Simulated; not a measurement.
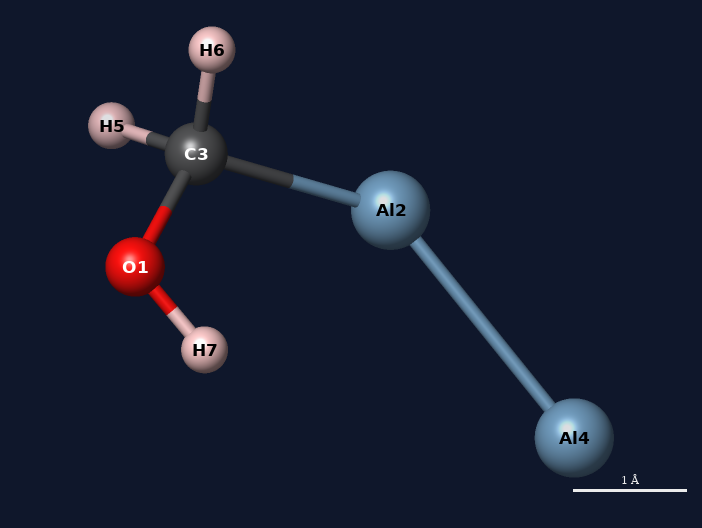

The view is orthographic, and the bar gives the scale. State: charge −1, singlet. The computed structure is the end point of a PBE0-D4/def2-TZVPD optimisation. No frequency run is at hand to confirm it as a minimum.

Write Cartesian coordinates in Å in the frame of the picture: x to the right, y up, z towards the viewer, origin at the mean of the atomic positions.

```xyz
7
CH3Al2O
O   -1.12  -0.35   0.92
Al   1.16   0.16  -0.85
C   -0.57   0.66   0.05
Al   2.80  -1.88  -0.93
H   -1.33   0.91  -0.71
H   -0.43   1.59   0.63
H   -0.50  -1.09   0.88
```

Cost: a run of the PBE0-D4/def2-TZVPD calculation behind this (7 atoms in its input) took 66 s on 2 threads of Arm Neoverse V2. The host was shared, so the time is rough. The program was a development build.
